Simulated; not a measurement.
C3HO (SMILES O=c1[c-]c1) (charge −1)

Input

```
crystal:
  periodic: [false, false, false]
  atoms:
    - {symbol: C, position_ang: [-0.081118, -0.975185, -0.205764]}
    - {symbol: C, position_ang: [0.553639, 0.221621, 0.080342]}
    - {symbol: C, position_ang: [-0.831719, 0.192415, -0.369321]}
    - {symbol: O, position_ang: [1.549391, 0.865437, 0.445688]}
    - {symbol: H, position_ang: [-0.180163, -2.071938, -0.311975]}
basis:
  gaussian: {orbitals: def2-TZVPD}
hamiltonian: {xc: pbe0}
total_charge: -1
output: {forces: true, orbitals: {seedname: orbitals}}
```

Run with:

```sh
dft run input.yaml --threads 1 --pin off --max-ram 2610MiB --events-out events.jsonl --progress --plain --runs-dir runs
```

Geometry: r2SCAN-D4/def2-SVPD.

Level of theory: isolated molecule in a Gaussian basis; Kohn-Sham density functional theory, functional PBE0.

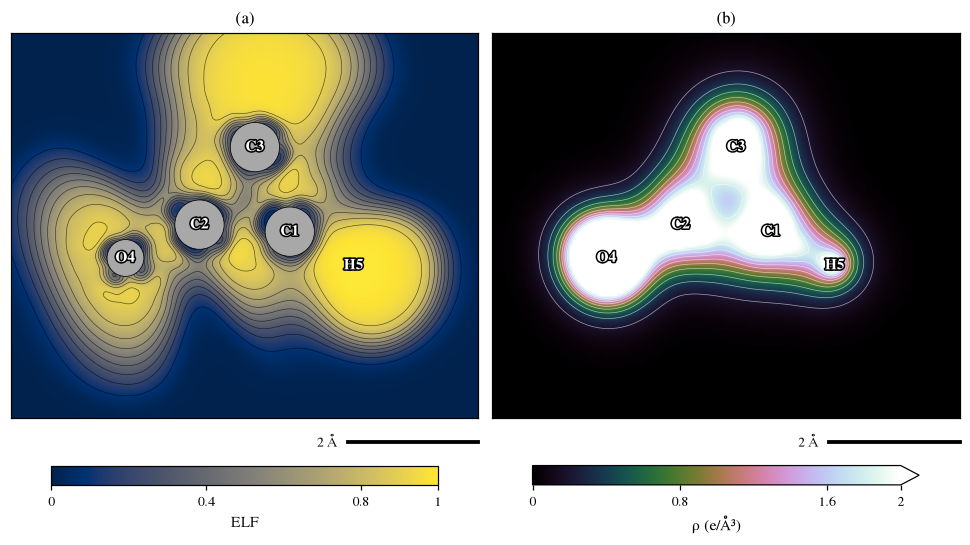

Figure 1. (a) ELF; (b) electron density on the molecular plane. Grey discs cover the atomic cores in the ELF map.

**What do the fields say about this system?**

- The section cuts through C, O and H sites.
- C–O (1.24 Å): the density is about 3.1 e/Å³ at the midpoint; the ELF peaks at about 0.85 between the atoms; a polar covalent bond.
- C–C (1.38 Å): the density is about 2 e/Å³ at the midpoint; the ELF peaks at about 0.80 between the atoms (localised, covalent bonding).
- C–H (1.11 Å): ρ is about 1.9 e/Å³ halfway; the ELF climbs to about 1 towards the hydrogen, as it does in any bond to H (an ordinary covalent bond to hydrogen).
- C–C (1.46 Å): ρ is about 1.8 e/Å³ halfway; the ELF peaks at about 0.85 between the atoms; a covalent bond.
- The ELF also peaks beside O4 and C3, away from the bonds: lone-pair regions.

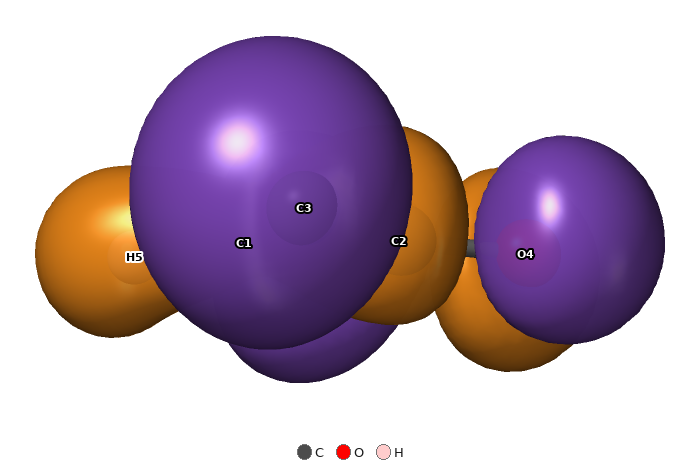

Figure 2. The HOMO at ±0.08 Å⁻³ᐟ² (orange and purple are the two phases), seen from one side.

**What is the character of this orbital?**

Its weight (Hirshfeld) is mainly on C3 (about 40 %), O4 (about 25 %), C1 (about 15 %) and C2 (about 15 %); it is symmetric in the molecular plane (an in-plane orbital: σ, lone-pair or in-plane π type). Its energy is −0.03 eV.

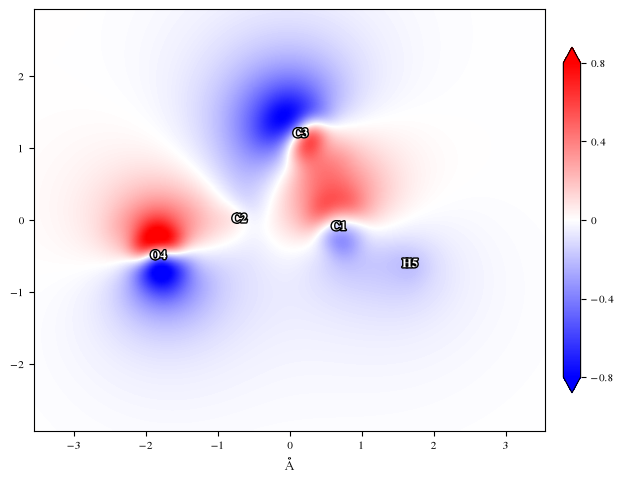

Figure 3. The HOMO−1 on the molecular plane (values in Å⁻³ᐟ²; the overall sign is arbitrary).

**What is the character of this orbital?**

It lies mainly on C3 (about 50 %), O4 (about 30 %), C1 (about 10 %) and C2 (about 10 %); it is symmetric in the molecular plane (an in-plane orbital: σ, lone-pair or in-plane π type). Its energy is −2.33 eV.

The run behind this (5 atoms in its input) needed 8.1 s of wall time on one thread of Intel Xeon at 2.5 GHz (Skylake/Cascade Lake). The host was shared, and the program was a development build.
